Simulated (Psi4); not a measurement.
# BNH2O5: interaction calculation (part 1 of 2)

- system: BNH2O5
- method: SAPT0/heavy-aug-cc-pVDZ, RHF (Psi4 1.11)

The geometry comes from this level: GFN2-xTB.

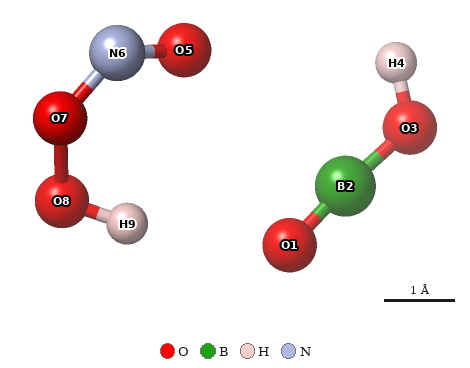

Fig. 1: The structure (ball-and-stick view, seen at a tilt; atoms are numbered from 1 in the order of the input). Bond lengths as drawn: B–O 1.20 to 1.29 Å, H–O 0.95 to 0.99 Å, N–O 1.21 to 1.25 Å and O–O 1.45 Å.

## The input (input.in)
```
memory 1600 MB

molecule {
  0 1
  O     -1.166500    -0.837470     0.676160
  B     -0.095750    -1.385740     0.742850
  O      1.011900    -2.039820     0.871350
  H      1.821980    -1.692230     0.505080
  --
  0 1
  O      0.958940     1.141870    -0.655530
  N      0.592660     2.290010    -0.661620
  O     -0.571140     2.672640    -0.910800
  O     -1.675910     1.809610    -1.292970
  H     -1.665280     1.031220    -0.678080
  symmetry c1
  no_reorient
  no_com
}

set basis heavy-aug-cc-pVDZ
set reference rhf
set scf_type df
set freeze_core true

result, w = energy("sapt0", return_wfn=True)
print_variables()
```

Launch command:
```bash
psi4 input.in input.out -n 1
```

## The program's output
```
Psi4 1.11 release

   => Loading Basis Set <=

    Name: HEAVY-AUG-CC-PVDZ
    Role: ORBITAL
    Keyword: BASIS

   => Loading Basis Set <=

    Name: HEAVY-AUG-CC-PVDZ
    Role: ORBITAL
    Keyword: BASIS

  //>>>>>>>>>>>>>>>>>>>>>>>>>>>>>>>>>>>//
  //              Dimer HF             //
  //<<<<<<<<<<<<<<<<<<<<<<<<<<<<<<<<<<<//

   => Loading Basis Set <=

    Name: HEAVY-AUG-CC-PVDZ
    Role: ORBITAL
    Keyword: BASIS

         ---------------------------------------------------------
                                   SCF
                              RHF Reference
                        1 Threads,   1525 MiB Core
         ---------------------------------------------------------

  ==> Geometry <==

    Molecular point group: c1
    Full point group: C1

    Geometry (in Angstrom), charge = 0, multiplicity = 1:

       Center              X                  Y                   Z               Mass
    ------------   -----------------  -----------------  -----------------  -----------------
         O           -1.166500000000    -0.837470000000     0.676160000000    15.994914619570
         B           -0.095750000000    -1.385740000000     0.742850000000    11.009305360000
         O            1.011900000000    -2.039820000000     0.871350000000    15.994914619570
         H            1.821980000000    -1.692230000000     0.505080000000     1.007825032230
         O            0.958940000000     1.141870000000    -0.655530000000    15.994914619570
         N            0.592660000000     2.290010000000    -0.661620000000    14.003074004430
         O           -0.571140000000     2.672640000000    -0.910800000000    15.994914619570
         O           -1.675910000000     1.809610000000    -1.292970000000    15.994914619570
         H           -1.665280000000     1.031220000000    -0.678080000000     1.007825032230

  Running in c1 symmetry.

  Rotational constants: A =      0.15443  B =      0.03702  C =      0.03066 [cm^-1]
  Rotational constants: A =   4629.82217  B =   1109.87439  C =    919.02659 [MHz]
  Nuclear repulsion =  270.850137273763835

  Charge       = 0
  Multiplicity = 1
  Electrons    = 54
  Nalpha       = 27
  Nbeta        = 27

  ==> Algorithm <==

  SCF Algorithm Type is DF.
  DIIS enabled.
  MOM disabled.
  Fractional occupation disabled.
  Guess Type is SAD.
  Energy threshold   = 1.00e-08
  Density threshold  = 1.00e-08
  Integral threshold = 1.00e-12

  ==> Primary Basis <==

  Basis Set: HEAVY-AUG-CC-PVDZ
    Blend: HEAVY-AUG-CC-PVDZ
    Number of shells: 69
    Number of basis functions: 171
    Number of Cartesian functions: 185
    Spherical Harmonics?: true
    Max angular momentum: 2

   => Loading Basis Set <=

    Name: (HEAVY-AUG-CC-PVDZ AUX)
    Role: JKFIT
    Keyword: DF_BASIS_SCF

  ==> Integral Setup <==

  DFHelper Memory: AOs need 0.145 GiB; user supplied 1.118 GiB.
  SCF_SUBTYPE=INCORE selected. In-core MEM_DF algorithm will be used.
  Using in-core AOs.

  ==> MemDFJK: Density-Fitted J/K Matrices <==

    J tasked:                   Yes
    K tasked:                   Yes
    wK tasked:                   No
    Memory [MiB]:              1144
    Algorithm:                 Core
    Schwarz Cutoff:           1E-12
    Mask sparsity (%):       2.8248
    Fitting Condition:        1E-10

   => Auxiliary Basis Set <=

  Basis Set: (HEAVY-AUG-CC-PVDZ AUX)
    Blend: HEAVY-AUG-CC-PVDZ-JKFIT
    Number of shells: 214
    Number of basis functions: 648
    Number of Cartesian functions: 757
    Spherical Harmonics?: true
    Max angular momentum: 3

  Minimum eigenvalue in the overlap matrix is 4.8016227241E-04.
  Reciprocal condition number of the overlap matrix is 6.0545166339E-05.
    Using symmetric orthogonalization.

  ==> Pre-Iterations <==

  SCF Guess: Superposition of Atomic Densities via on-the-fly atomic UHF (no occupation information).

   -------------------------
    Irrep   Nso     Nmo
   -------------------------
     A        171     171
   -------------------------
    Total     171     171
   -------------------------

  ==> Iterations <==

                           Total Energy        Delta E     RMS |[F,P]|

   @DF-RHF iter SAD:  -452.57310268107892   -4.52573e+02   0.00000e+00
   @DF-RHF iter   1:  -454.24419641852535   -1.67109e+00   4.90072e-03 DIIS/ADIIS
   @DF-RHF iter   2:  -454.38355279013973   -1.39356e-01   3.85482e-03 DIIS/ADIIS
   @DF-RHF iter   3:  -454.53860699848462   -1.55054e-01   5.21148e-04 DIIS/ADIIS
   @DF-RHF iter   4:  -454.54379974643598   -5.19275e-03   2.83396e-04 DIIS/ADIIS
   @DF-RHF iter   5:  -454.54534200108651   -1.54225e-03   8.35372e-05 DIIS
   @DF-RHF iter   6:  -454.54565925533177   -3.17254e-04   4.55501e-05 DIIS
   @DF-RHF iter   7:  -454.54573461578133   -7.53604e-05   1.83448e-05 DIIS
   @DF-RHF iter   8:  -454.54574758767581   -1.29719e-05   6.49595e-06 DIIS
   @DF-RHF iter   9:  -454.54574954357474   -1.95590e-06   2.33697e-06 DIIS
   @DF-RHF iter  10:  -454.54574977828196   -2.34707e-07   1.16396e-06 DIIS
   @DF-RHF iter  11:  -454.54574983629880   -5.80168e-08   4.15764e-07 DIIS
   @DF-RHF iter  12:  -454.54574984638322   -1.00844e-08   1.45435e-07 DIIS
   @DF-RHF iter  13:  -454.54574984766759   -1.28438e-09   6.73194e-08 DIIS
   @DF-RHF iter  14:  -454.54574984795431   -2.86718e-10   3.57094e-08 DIIS
   @DF-RHF iter  15:  -454.54574984804555   -9.12337e-11   1.95788e-08 DIIS
   @DF-RHF iter  16:  -454.54574984807488   -2.93312e-11   9.20427e-09 DIIS
  Energy and wave function converged.

  ==> Post-Iterations <==

    Orbital Energies [Eh]
    ---------------------

    Doubly Occupied:

       1A    -20.742257     2A    -20.684520     3A    -20.655892
       4A    -20.653316     5A    -20.557756     6A    -15.810735
       7A     -7.693779     8A     -1.655481     9A     -1.497839
      10A     -1.459046    11A     -1.342653    12A     -1.333936
      13A     -0.957061    14A     -0.845599    15A     -0.805705
      16A     -0.770499    17A     -0.757963    18A     -0.670785
      19A     -0.657291    20A     -0.636900    21A     -0.629649
      22A     -0.606675    23A     -0.576731    24A     -0.518569
      25A     -0.507445    26A     -0.504621    27A     -0.464351

    Virtual:

      28A      0.031484    29A      0.053240    30A      0.053592
      31A      0.063437    32A      0.090778    33A      0.121807
      34A      0.128352    35A      0.139118    36A      0.148833
      37A      0.159473    38A      0.169215    39A      0.179652
      40A      0.191437    41A      0.200808    42A      0.203482
      43A      0.215637    44A      0.224154    45A      0.229531
      46A      0.240393    47A      0.250248    48A      0.251406
      49A      0.256544    50A      0.267637    51A      0.280517
      52A      0.295120    53A      0.311479    54A      0.313287
      55A      0.331811    56A      0.345944    57A      0.368322
      58A      0.369281    59A      0.400200    60A      0.420860
      61A      0.437806    62A      0.441240    63A      0.445214
      64A      0.492415    65A      0.500355    66A      0.526398
      67A      0.530213    68A      0.584052    69A      0.595551
      70A      0.641093    71A      0.661317    72A      0.682424
      73A      0.712375    74A      0.745616    75A      0.810681
      76A      0.847013    77A      0.863030    78A      0.883594
      79A      0.903302    80A      0.916413    81A      0.936859
      82A      0.943565    83A      0.965284    84A      0.986859
      85A      1.000466    86A      1.011705    87A      1.023666
      88A      1.039252    89A      1.044102    90A      1.084011
      91A      1.109843    92A      1.116881    93A      1.158212
      94A      1.185418    95A      1.192850    96A      1.213058
      97A      1.218140    98A      1.233987    99A      1.252766
     100A      1.264911   101A      1.286876   102A      1.304270
     103A      1.312629   104A      1.329513   105A      1.345226
     106A      1.374191   107A      1.401270   108A      1.489812
     109A      1.512162   110A      1.544477   111A      1.565706
     112A      1.574728   113A      1.591711   114A      1.640081
     115A      1.688500   116A      1.704239   117A      1.716314
     118A      1.750810   119A      1.804107   120A      1.837775
     121A      1.919571   122A      1.963490   123A      1.982193
     124A      1.992348   125A      2.046264   126A      2.087286
     127A      2.131762   128A      2.175738   129A      2.205899
     130A      2.295349   131A      2.368225   132A      2.389235
     133A      2.446210   134A      2.455804   135A      2.478924
     136A      2.514723   137A      2.552509   138A      2.645942
     139A      2.683530   140A      2.738866   141A      2.764693
     142A      2.947213   143A      3.249810   144A      3.358378
     145A      3.460529   146A      3.498496   147A      3.513166
     148A      3.533628   149A      3.545655   150A      3.560403
     151A      3.575344   152A      3.610593   153A      3.638964
     154A      3.666109   155A      3.686920   156A      3.693302
     157A      3.696241   158A      3.713606   159A      3.724878
     160A      3.747627   161A      3.766182   162A      3.780947
     163A      3.892343   164A      3.933613   165A      3.995362
     166A      4.045668   167A      4.073610   168A      4.123563
     169A      4.151333   170A      4.407545   171A      5.316981

    Final Occupation by Irrep:
              A
    DOCC [    27 ]
    NA   [    27 ]
    NB   [    27 ]

  @DF-RHF Final Energy:  -454.54574984807488

   => Energetics <=

    Nuclear Repulsion Energy =            270.8501372737638349
    One-Electron Energy =               -1162.7976638782324699
    Two-Electron Energy =                 437.4017767563937582
    Total Energy =                       -454.5457498480748768

Computation Completed

Properties will be evaluated at   0.000000,   0.000000,   0.000000 [a0]

Properties computed using the SCF density matrix

 Multipole Moments:

 ------------------------------------------------------------------------------------
     Multipole            Electronic (a.u.)      Nuclear  (a.u.)        Total (a.u.)
 ------------------------------------------------------------------------------------

 L = 1.  Multiply by 2.5417464519 to convert [e a0] to [Debye]
 Dipole X            :         15.6636537          -14.5794449            1.0842088
 Dipole Y            :        -58.1386205           57.4760201           -0.6626004
 Dipole Z            :         22.0129730          -21.8913622            0.1216108
 Magnitude           :                                                    1.2764549

 ------------------------------------------------------------------------------------

	total time  =          9 seconds =       0.15 minutes

  //>>>>>>>>>>>>>>>>>>>>>>>>>>>>>>>>>>>//
  //            Monomer A HF           //
  //<<<<<<<<<<<<<<<<<<<<<<<<<<<<<<<<<<<//

  ==> Geometry <==

    Molecular point group: c1
    Full point group: C1

    Geometry (in Angstrom), charge = 0, multiplicity = 1:

       Center              X                  Y                   Z               Mass
    ------------   -----------------  -----------------  -----------------  -----------------
         O           -1.166500000000    -0.837470000000     0.676160000000    15.994914619570
         B           -0.095750000000    -1.385740000000     0.742850000000    11.009305360000
         O            1.011900000000    -2.039820000000     0.871350000000    15.994914619570
         H            1.821980000000    -1.692230000000     0.505080000000     1.007825032230
      Gh(O)           0.958940000000     1.141870000000    -0.655530000000    15.994914619570
      Gh(N)           0.592660000000     2.290010000000    -0.661620000000    14.003074004430
      Gh(O)          -0.571140000000     2.672640000000    -0.910800000000    15.994914619570
      Gh(O)          -1.675910000000     1.809610000000    -1.292970000000    15.994914619570
      Gh(H)          -1.665280000000     1.031220000000    -0.678080000000     1.007825032230

  Running in c1 symmetry.

  Rotational constants: A =      0.15443  B =      0.03702  C =      0.03066 [cm^-1]
  Rotational constants: A =   4629.82217  B =   1109.87439  C =    919.02659 [MHz]
  Nuclear repulsion =   54.659183910731336

  Charge       = 0
  Multiplicity = 1
  Electrons    = 22
  Nalpha       = 11
  Nbeta        = 11

  ==> Iterations <==

                           Total Energy        Delta E     RMS |[F,P]|

   @DF-RHF iter SAD:  -173.96843857441704   -1.73968e+02   0.00000e+00
   @DF-RHF iter   1:  -174.94253066430215   -9.74092e-01   3.79505e-03 DIIS/ADIIS
   @DF-RHF iter   2:  -175.01937116036865   -7.68405e-02   2.88210e-03 DIIS/ADIIS
   @DF-RHF iter   3:  -175.10650660810347   -8.71354e-02   2.57077e-04 DIIS/ADIIS
   @DF-RHF iter   4:  -175.10736305656860   -8.56448e-04   1.07153e-04 DIIS/ADIIS
   @DF-RHF iter   5:  -175.10752882226404   -1.65766e-04   2.01276e-05 DIIS
   @DF-RHF iter   6:  -175.10754015923555   -1.13370e-05   6.14472e-06 DIIS
   @DF-RHF iter   7:  -175.10754168565163   -1.52642e-06   1.56585e-06 DIIS
   @DF-RHF iter   8:  -175.10754180612969   -1.20478e-07   5.43538e-07 DIIS
   @DF-RHF iter   9:  -175.10754182436131   -1.82316e-08   1.61150e-07 DIIS
   @DF-RHF iter  10:  -175.10754182604563   -1.68433e-09   4.26870e-08 DIIS
   @DF-RHF iter  11:  -175.10754182614167   -9.60370e-11   8.10427e-09 DIIS
  Energy and wave function converged.

  ==> Post-Iterations <==

    Final Occupation by Irrep:
              A
    DOCC [    11 ]
    NA   [    11 ]
    NB   [    11 ]

  @DF-RHF Final Energy:  -175.10754182614167

   => Energetics <=

    Nuclear Repulsion Energy =             54.6591839107313362
    One-Electron Energy =                -348.7702580915938029
    Two-Electron Energy =                 119.0035323547208037
    Total Energy =                       -175.1075418261416985

Computation Completed

Properties will be evaluated at   0.000000,   0.000000,   0.000000 [a0]

Properties computed using the SCF density matrix

 Multipole Moments:

 ------------------------------------------------------------------------------------
     Multipole            Electronic (a.u.)      Nuclear  (a.u.)        Total (a.u.)
 ------------------------------------------------------------------------------------

 L = 1.  Multiply by 2.5417464519 to convert [e a0] to [Debye]
 Dipole X            :          1.5025116            0.2011236            1.7036351
 Dipole Y            :         59.5086237          -59.7895173           -0.2808937
 Dipole Z            :        -31.5889121           31.3683387           -0.2205733
 Magnitude           :                                                    1.7406684

 ------------------------------------------------------------------------------------

	total time  =          5 seconds =       0.08 minutes

  //>>>>>>>>>>>>>>>>>>>>>>>>>>>>>>>>>>>//
  //            Monomer B HF           //
  //<<<<<<<<<<<<<<<<<<<<<<<<<<<<<<<<<<<//

  ==> Geometry <==

    Molecular point group: c1
    Full point group: C1

    Geometry (in Angstrom), charge = 0, multiplicity = 1:
```

Time and hardware: the Psi4 run behind this (9 atoms in its input) took 40 s on one thread of Intel Xeon at 2.5 GHz (Skylake/Cascade Lake). The host was shared with other jobs.
